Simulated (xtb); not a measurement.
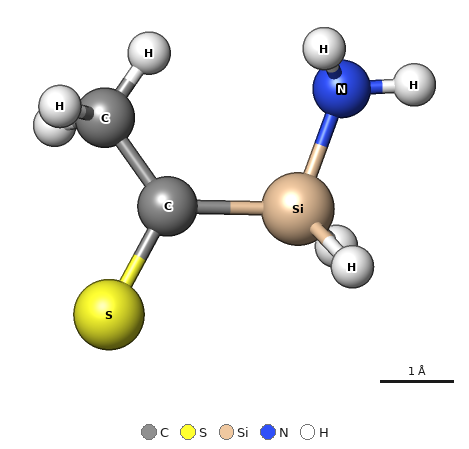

*The input geometry (ball-and-stick view, seen at a tilt).*

## Geometry relaxation of C₂H₇NSSi (charge −1) (part 1 of 3)

- system: C₂H₇NSSi, charge −1, multiplicity 2, SMILES C[C]([S-])[SiH2]N
- method: GFN2-xTB, GBSA solvent toluene (xtb 6.7.1 later snapshot)

The geometry was optimised with GFN2-xTB.

The program's output:
```
* xtb version 6.7.1
   ID    Z sym.   atoms
    1    6 C      1, 2
    2   16 S      3
    3   14 Si     4
    4    7 N      5
    5    1 H      6-12

           -------------------------------------------------
          |                Calculation Setup                |
           -------------------------------------------------

          program call               : xtb geom.xyz --gbsa toluene --input xcontrol --gfn 2 --opt --chrg -1 -u 1 -P 1
          coordinate file            : geom.xyz
          omp threads                :                     1

           -------------------------------------------------
          |                 G F N 2 - x T B                 |
           -------------------------------------------------

      * Hamiltonian:
        H0-scaling (s, p, d)           1.850000    2.230000    2.230000
        zeta-weighting                 0.500000
      * Dispersion:
        s8                             2.700000
        a1                             0.520000
        a2                             5.000000
        s9                             5.000000
      * Repulsion:
        kExp                           1.500000    1.000000
        rExp                           1.000000
      * Coulomb:
        alpha                          2.000000
        third order                    shell-resolved
        anisotropic                    true
        a3                             3.000000
        a5                             4.000000
        cn-shift                       1.200000
        cn-exp                         4.000000
        max-rad                        5.000000

      * Solvation model:               GBSA
        Solvent                        toluene
        Parameter file                 internal GFN2-xTB/GBSA
        Dielectric constant                7.0000E+00
        Reference state                gsolv [1 M gas/solution]
        Free energy shift                  4.5239E-03 Eh       2.8388E+00 kcal/mol
        Temperature                        2.9815E+02 K
        Density                            8.6700E-01 kg/L
        Solvent mass                       9.2140E+01 g/mol
        Interaction kernel             Still
        Born radius scaling (c1)           1.5686E+00
        Born radii integrator          GBOBC
        Born offset                        0.0000E+00 a0       0.0000E+00 AA
        H-bond correction              false
        Ion screening                  false
        Surface tension                    1.0000E-05 Eh       1.5569E+01 dyn/cm
        Grid points                               230 per atom

          ...................................................
          :                      SETUP                      :
          :.................................................:
          :  # basis functions                  39          :
          :  # atomic orbitals                  37          :
          :  # shells                           19          :
          :  # electrons                        31          :
          :  max. iterations                   250          :
          :  Hamiltonian                  GFN2-xTB          :
          :  restarted?                      false          :
          :  GBSA solvation                   true          :
          :  PC potential                    false          :
          :  electronic temp.          300.0000000     K    :
          :  accuracy                    1.0000000          :
          :  -> integral cutoff          0.2500000E+02      :
          :  -> integral neglect         0.1000000E-07      :
          :  -> SCF convergence          0.1000000E-05 Eh   :
          :  -> wf. convergence          0.1000000E-03 e    :
          :  Broyden damping             0.4000000          :
          :  net charge                         -1          :
          :  unpaired electrons                  1          :
          ...................................................

 iter      E             dE          RMSdq      gap      omega  full diag
   1    -16.0537097 -0.160537E+02  0.591E+00    3.40       0.0  T
   2    -16.1532748 -0.995651E-01  0.331E+00    3.12       1.0  T
   3    -16.1564262 -0.315144E-02  0.286E+00    3.05       1.0  T
   4    -16.1628647 -0.643848E-02  0.173E+00    3.08       1.0  T
   5    -16.1596427  0.322200E-02  0.916E-01    2.92       1.0  T
   6    -16.1629820 -0.333930E-02  0.440E-01    3.20       1.0  T
   7    -16.1637266 -0.744646E-03  0.139E-01    3.09       1.0  T
   8    -16.1637308 -0.420181E-05  0.528E-02    3.10       1.0  T
   9    -16.1637317 -0.883302E-06  0.130E-02    3.10       2.2  T
  10    -16.1637318 -0.672243E-07  0.560E-03    3.10       5.2  T
  11    -16.1637319 -0.913577E-07  0.192E-03    3.10      15.1  T
  12    -16.1637319 -0.911437E-08  0.383E-04    3.10      75.4  T
  13    -16.1637319 -0.516224E-09  0.148E-04    3.10     195.0  T

   *** convergence criteria satisfied after 13 iterations ***

         #    Occupation            Energy/Eh            Energy/eV
      -------------------------------------------------------------
         1        2.0000           -0.6661904             -18.1280
       ...           ...                  ...                  ...
        10        2.0000           -0.3888969             -10.5824
        11        2.0000           -0.3843725             -10.4593
        12        2.0000           -0.3516590              -9.5691
        13        2.0000           -0.3513244              -9.5600
        14        2.0000           -0.3161604              -8.6032
        15        2.0000           -0.2691197              -7.3231
        16        1.0000           -0.2251368              -6.1263 (HOMO)
        17                         -0.1113246              -3.0293 (LUMO)
        18                         -0.1012494              -2.7551
        19                         -0.0825446              -2.2462
        20                         -0.0616182              -1.6767
        21                          0.0259214               0.7054
       ...                                ...                  ...
        37                          0.7472093              20.3326
      -------------------------------------------------------------
                  HL-Gap            0.1138123 Eh            3.0970 eV
             Fermi-level           -0.2076795 Eh           -5.6512 eV

 SCC (total)                   0 d,  0 h,  0 min,  0.011 sec
 SCC setup                      ...        0 min,  0.000 sec (  3.235%)
 Dispersion                     ...        0 min,  0.000 sec (  0.570%)
 classical contributions        ...        0 min,  0.000 sec (  0.115%)
 integral evaluation            ...        0 min,  0.001 sec ( 11.907%)
 iterations                     ...        0 min,  0.007 sec ( 57.475%)
 molecular gradient             ...        0 min,  0.003 sec ( 25.264%)
 printout                       ...        0 min,  0.000 sec (  1.296%)

         :::::::::::::::::::::::::::::::::::::::::::::::::::::
         ::                     SUMMARY                     ::
         :::::::::::::::::::::::::::::::::::::::::::::::::::::
         :: total energy             -15.999416619968 Eh    ::
         :: w/o Gsasa/hb/shift       -15.992156878655 Eh    ::
         :: gradient norm              0.008746749600 Eh/a0 ::
         :: HOMO-LUMO gap              3.096990014668 eV    ::
         ::.................................................::
         :: SCC energy               -16.163714660085 Eh    ::
         :: -> isotropic ES            0.151806972126 Eh    ::
         :: -> anisotropic ES          0.007247465330 Eh    ::
         :: -> anisotropic XC          0.003088327109 Eh    ::
         :: -> dispersion             -0.009420826457 Eh    ::
         :: -> Gsolv                  -0.079343002955 Eh    ::
         ::    -> Gelec               -0.072083261642 Eh    ::
         ::    -> Gsasa               -0.011783621185 Eh    ::
         ::    -> Ghb                  0.000000000000 Eh    ::
         ::    -> Gshift               0.004523879872 Eh    ::
         :: repulsion energy           0.164298040117 Eh    ::
         :: add. restraining           0.000000000000 Eh    ::
         :: total charge              -1.000000000000 e     ::
         :::::::::::::::::::::::::::::::::::::::::::::::::::::

      -----------------------------------------------------------
     |                   =====================                   |
     |                        A N C O P T                        |
     |                   =====================                   |
     |               Approximate Normal Coordinate               |
     |                Rational Function Optimizer                |
      -----------------------------------------------------------

          ...................................................
          :                      SETUP                      :
          :.................................................:
          :   optimization level            normal          :
          :   max. optcycles                   200          :
          :   ANC micro-cycles                  20          :
          :   degrees of freedom                30          :
          :.................................................:
          :   RF solver                   davidson          :
          :   write xtbopt.log                true          :
          :   linear?                        false          :
          :   energy convergence         0.5000000E-05 Eh   :
          :   grad. convergence          0.1000000E-02 Eh/α :
          :   maximum RF displ.          1.0000000          :
          :   Hlow (freq-cutoff)         0.1000000E-01      :
          :   Hmax (freq-cutoff)         5.0000000          :
          :   S6 in model hess.         20.0000000          :
          ...................................................

generating ANC from exact Hessian ...
Using Lindh-Hessian (1995)
 Shifting diagonal of input Hessian by    8.3463539291257736E-003
 Lowest  eigenvalues of input Hessian
    0.000000    0.000000    0.000000    0.000000    0.000000    0.000000
    0.010000    0.013255    0.014108    0.018898    0.021727    0.025319
    0.025758    0.028654    0.037553    0.042242    0.047122    0.077823
 Highest eigenvalues
    1.071281    1.095697    1.218832    1.322759    1.335866    1.396120

........................................................................
.............................. CYCLE    1 ..............................
........................................................................

 iter      E             dE          RMSdq      gap      omega  full diag
   1    -16.1637319 -0.161637E+02  0.357E-05    3.10       0.0  T
   2    -16.1637319 -0.671463E-12  0.233E-05    3.10    1238.6  T
   3    -16.1637319  0.216716E-12  0.151E-05    3.10    1911.4  T
     SCC iter.                  ...        0 min,  0.002 sec
     gradient                   ...        0 min,  0.003 sec
 * total energy  :   -15.9994166 Eh     change       -0.4474643E-10 Eh
   gradient norm :     0.0087472 Eh/α   predicted     0.0000000E+00 (-100.00%)
   displ. norm   :     0.0727987 α      lambda       -0.2530148E-03
   maximum displ.:     0.0641846 α      in ANC's #8, #6, #5, ...

........................................................................
.............................. CYCLE    2 ..............................
........................................................................

 iter      E             dE          RMSdq      gap      omega  full diag
   1    -16.1641566 -0.161642E+02  0.186E-01    3.11       0.0  T
   2    -16.1641598 -0.319478E-05  0.115E-01    3.09       1.0  T
   3    -16.1641279  0.318842E-04  0.767E-02    3.10       1.0  T
   4    -16.1641635 -0.356211E-04  0.179E-02    3.08       1.6  T
   5    -16.1641637 -0.140542E-06  0.131E-02    3.08       2.2  T
   6    -16.1641638 -0.131040E-06  0.758E-03    3.08       3.8  T
   7    -16.1641640 -0.197052E-06  0.147E-03    3.08      19.6  T
   8    -16.1641640 -0.212721E-08  0.512E-04    3.08      56.4  T
   9    -16.1641640 -0.272486E-09  0.203E-04    3.08     142.3  T
     SCC iter.                  ...        0 min,  0.004 sec
     gradient                   ...        0 min,  0.003 sec
 * total energy  :   -15.9995624 Eh     change       -0.1458185E-03 Eh
   gradient norm :     0.0032629 Eh/α   predicted    -0.1271773E-03 ( -12.78%)
   displ. norm   :     0.0225709 α      lambda       -0.2706004E-04
   maximum displ.:     0.0122807 α      in ANC's #8, #2, #4, ...

........................................................................
.............................. CYCLE    3 ..............................
........................................................................

 iter      E             dE          RMSdq      gap      omega  full diag
   1    -16.1645380 -0.161645E+02  0.495E-02    3.09       0.0  T
   2    -16.1645384 -0.415510E-06  0.311E-02    3.09       1.0  T
   3    -16.1645359  0.250547E-05  0.226E-02    3.09       1.3  T
   4    -16.1645388 -0.295819E-05  0.531E-03    3.09       5.4  T
   5    -16.1645388  0.187498E-09  0.285E-03    3.09      10.1  T
   6    -16.1645388 -0.153660E-07  0.165E-03    3.09      17.5  T
   7    -16.1645389 -0.707677E-08  0.575E-04    3.09      50.2  T
   8    -16.1645389 -0.410189E-09  0.177E-04    3.09     162.7  T
     SCC iter.                  ...        0 min,  0.004 sec
     gradient                   ...        0 min,  0.003 sec
 * total energy  :   -15.9995804 Eh     change       -0.1792089E-04 Eh
   gradient norm :     0.0012449 Eh/α   predicted    -0.1353860E-04 ( -24.45%)
   displ. norm   :     0.0298695 α      lambda       -0.8977031E-05
   maximum displ.:     0.0173385 α      in ANC's #4, #2, #1, ...

........................................................................
.............................. CYCLE    4 ..............................
........................................................................

 iter      E             dE          RMSdq      gap      omega  full diag
   1    -16.1648687 -0.161649E+02  0.338E-02    3.10       0.0  T
   2    -16.1648690 -0.306725E-06  0.218E-02    3.09       1.3  T
   3    -16.1648678  0.112389E-05  0.158E-02    3.09       1.8  T
   4    -16.1648693 -0.142261E-05  0.453E-03    3.09       6.4  T
   5    -16.1648693 -0.591442E-08  0.259E-03    3.09      11.2  T
   6    -16.1648693 -0.188546E-07  0.109E-03    3.09      26.4  T
   7    -16.1648693 -0.207428E-08  0.474E-04    3.09      60.9  T
   8    -16.1648693 -0.265469E-09  0.180E-04    3.09     160.6  T
     SCC iter.                  ...        0 min,  0.004 sec
     gradient                   ...        0 min,  0.003 sec
 * total energy  :   -15.9995866 Eh     change       -0.6241911E-05 Eh
   gradient norm :     0.0009404 Eh/α   predicted    -0.4489755E-05 ( -28.07%)
   displ. norm   :     0.0139967 α      lambda       -0.2286646E-05
   maximum displ.:     0.0085636 α      in ANC's #4, #5, #1, ...

........................................................................
.............................. CYCLE    5 ..............................
........................................................................

 iter      E             dE          RMSdq      gap      omega  full diag
   1    -16.1648233 -0.161648E+02  0.118E-02    3.09       0.0  T
   2    -16.1648233 -0.337186E-07  0.776E-03    3.09       3.7  T
   3    -16.1648232  0.116857E-06  0.475E-03    3.09       6.1  T
   4    -16.1648233 -0.140529E-06  0.133E-03    3.09      21.6  T
   5    -16.1648233 -0.312529E-08  0.534E-04    3.09      54.1  T
   6    -16.1648233 -0.522036E-09  0.392E-04    3.09      73.6  T
     SCC iter.                  ...        0 min,  0.003 sec
     gradient                   ...        0 min,  0.003 sec
 * total energy  :   -15.9995892 Eh     change       -0.2629055E-05 Eh
   gradient norm :     0.0004404 Eh/α   predicted    -0.1141717E-05 ( -56.57%)
   displ. norm   :     0.0309220 α      lambda       -0.2569141E-05
   maximum displ.:     0.0204526 α      in ANC's #4, #5, #1, ...

   *** GEOMETRY OPTIMIZATION CONVERGED AFTER 5 ITERATIONS ***

------------------------------------------------------------------------
 total energy gain   :        -0.0001726 Eh       -0.1083 kcal/mol
 total RMSD          :         0.0318420 a0        0.0169 Å
 total power (kW/mol):        -0.0906377 (step)  -10.1439 (real)
------------------------------------------------------------------------

 ANCopt (total)                0 d,  0 h,  0 min,  0.045 sec
 optimizer setup                ...        0 min,  0.000 sec (  0.168%)
 model hessian                  ...        0 min,  0.001 sec (  2.653%)
 ANC generation                 ...        0 min,  0.000 sec (  0.629%)
 coordinate transformation      ...        0 min,  0.000 sec (  0.117%)
 single point calculation       ...        0 min,  0.040 sec ( 89.185%)
 optimization log               ...        0 min,  0.001 sec (  1.142%)
 hessian update                 ...        0 min,  0.000 sec (  0.167%)
 rational function              ...        0 min,  0.001 sec (  1.278%)

================
 final structure:
================
```

Run time: the xtb run behind this (12 atoms in its input) took 0.095 s on one thread of Arm Neoverse N1. Command: `xtb geom.xyz --gbsa toluene --input xcontrol --gfn 2 --opt --chrg -1 -u 1 -P 1 > out.txt`. The host was shared, so the time is rough.
